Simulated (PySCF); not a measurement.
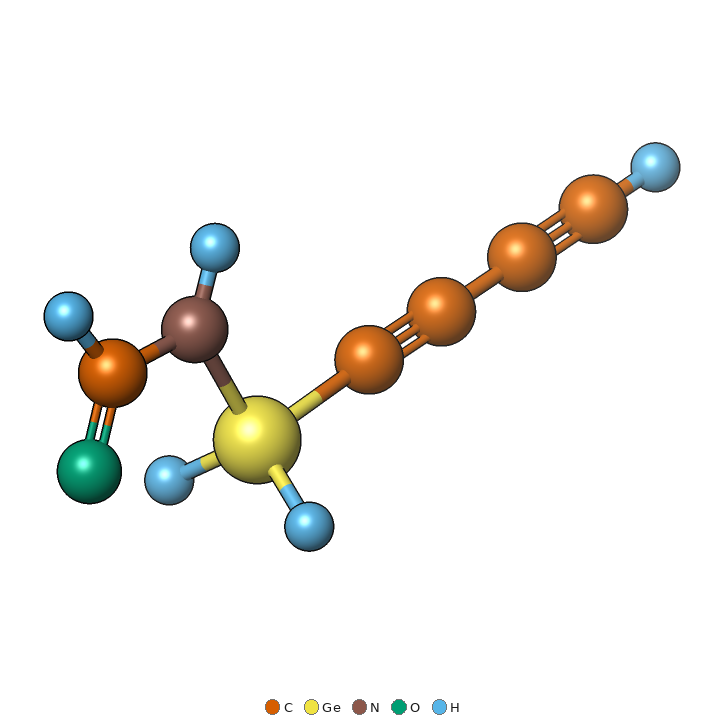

The picture shows a molecular structure as a ball-and-stick model. Double and triple bonds are drawn as two and three sticks.

Computed geometry: GFN2-xTB optimisation. No frequency run is at hand to confirm it as a minimum.

Count the atoms of each element.

Answer. C₅H₅GeNO, 13 atoms: 5 carbon, 5 hydrogen, 1 germanium, 1 nitrogen and 1 oxygen.

Name functional groups in it.

Answer. Among them: amide, alkyne.

How many bonds of each kind are drawn?

Answer. 3 C–C, 2 C–H, 2 Ge–H, 1 C–Ge, 1 Ge–N, 1 C–N, 1 C–O, 1 N–H.

What is its SMILES?

Answer. C#CC#[C][GeH2][NH]C=O

The parts below concern this one geometry. Atoms keep their numbers from picture to picture.

## Shape

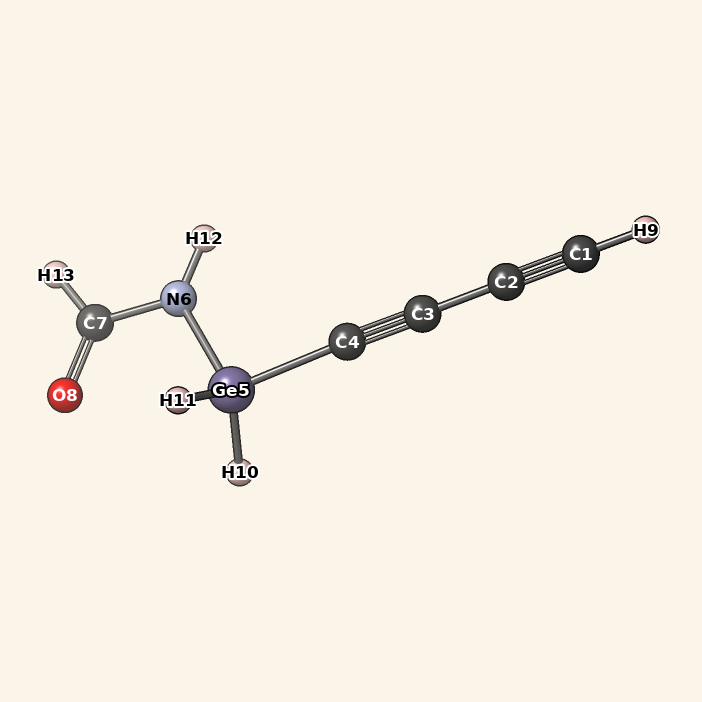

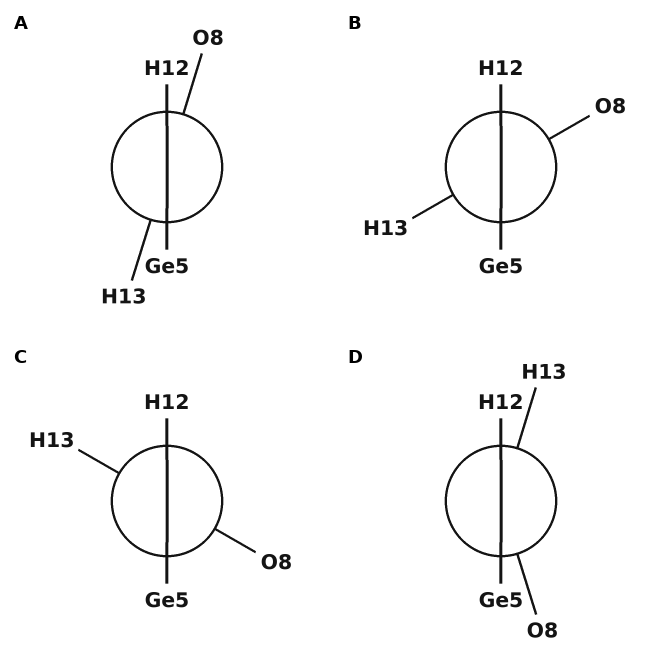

Depth is shown by fading: the farther an atom, the more it takes the colour of the background. Bonds that would overlap in a projection are set slightly apart. No frequency run is at hand to confirm it as a minimum.

Which Newman projection shows the view along N6–C7, with N6 in front?

Answer. D. The torsion angle Ge5–N6–C7–O8 is 0°, synperiplanar (eclipsed).

## Electronic properties

No frequency run is at hand to confirm it as a minimum. Method: B3LYP/pcJ-1 (pcSseg-1 on Ge), gas phase (PySCF 2.14.0).

Computed properties:

- dipole moment: 3.18 D
- HOMO energy (Kohn–Sham orbital): −7.42 eV
- LUMO energy (Kohn–Sham orbital): −1.49 eV
- HOMO–LUMO gap: 5.93 eV

## Quadrupole coupling

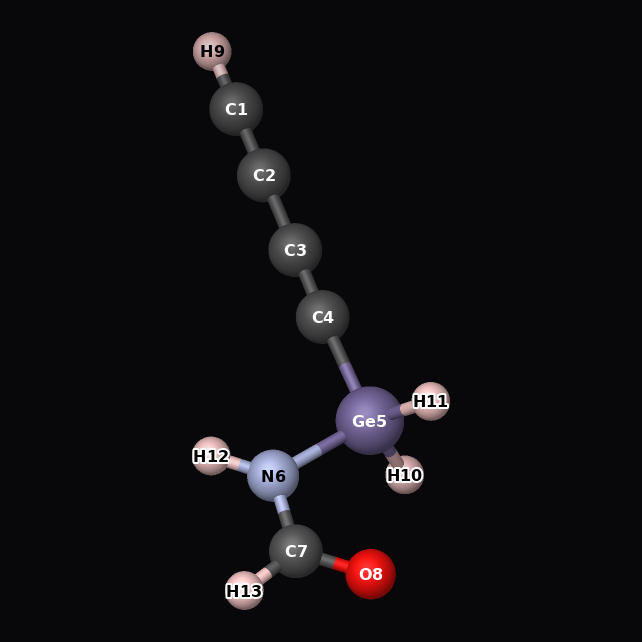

No frequency run is at hand to confirm it as a minimum. Electric field gradients from the ground-state density, B3LYP/pcJ-1 (pcSseg-1 on Ge) (PySCF 2.14.0), non-relativistic apart from any core potentials.

Give the largest field-gradient component, the quadrupole coupling constant and the asymmetry for 73Ge at Ge5 (Q = −196 mb), 14N at N6 (Q = 20.44 mb), 17O at O8 (Q = −25.6 mb), 2H at H9 (Q = 2.86 mb), 2H at H10 (Q = 2.86 mb), 2H at H12 (Q = 2.86 mb), 2H at H13 (Q = 2.86 mb).

```json
{"atom": "Ge5", "V_zz (a.u.)": "−1.491", "e²qQ/h (MHz)": "68.7", "η": "0.99"}
{"atom": "N6", "V_zz (a.u.)": "−0.716", "e²qQ/h (MHz)": "−3.44", "η": "0.34"}
{"atom": "O8", "V_zz (a.u.)": "−1.446", "e²qQ/h (MHz)": "8.70", "η": "0.01"}
{"atom": "H9", "V_zz (a.u.)": "0.383", "e²qQ/h (MHz)": "0.257", "η": "0.00"}
{"atom": "H10", "V_zz (a.u.)": "0.161", "e²qQ/h (MHz)": "0.108", "η": "0.03"}
{"atom": "H12", "V_zz (a.u.)": "0.402", "e²qQ/h (MHz)": "0.270", "η": "0.15"}
{"atom": "H13", "V_zz (a.u.)": "0.273", "e²qQ/h (MHz)": "0.183", "η": "0.05"}
```

## Spin–spin coupling

No frequency run is at hand to confirm it as a minimum. Properties computed with B3LYP/pcJ-1 (pcSseg-1 on Ge) indirect spin-spin coupling, non-relativistic, gas phase (PySCF 2.14.0). Isotopes: 13C, 1H, 15N, 17O.

Give the spin–spin coupling constants of these pairs, with the number of bonds between them: N6/H12, N6/C7, C4/N6, N6/H13, N6/O8, N6/H10, N6/H11, C3/N6.

| pair | bonds apart | J (Hz) |
| --- | --- | --- |
| N6, H12 | 1 | −90.7 |
| N6, C7 | 1 | −11.5 |
| C4, N6 | 2 | −5.8 |
| N6, H13 | 2 | −16.7 |
| N6, O8 | 2 | 1.3 |
| N6, H10 | 2 | −2.9 |
| N6, H11 | 2 | −2.9 |
| C3, N6 | 3 | −1.5 |

The geometry is semi-empirical. Around Ge such bond lengths and angles can be off by a tenth of an ångström or more and by several degrees, and values that hang on the shape move with them.

Cost: the PySCF run behind this (13 atoms in its input) took 92 s on one thread of Arm Neoverse V2, with a peak memory of 1.1 GiB. The host was shared, so the time is rough.
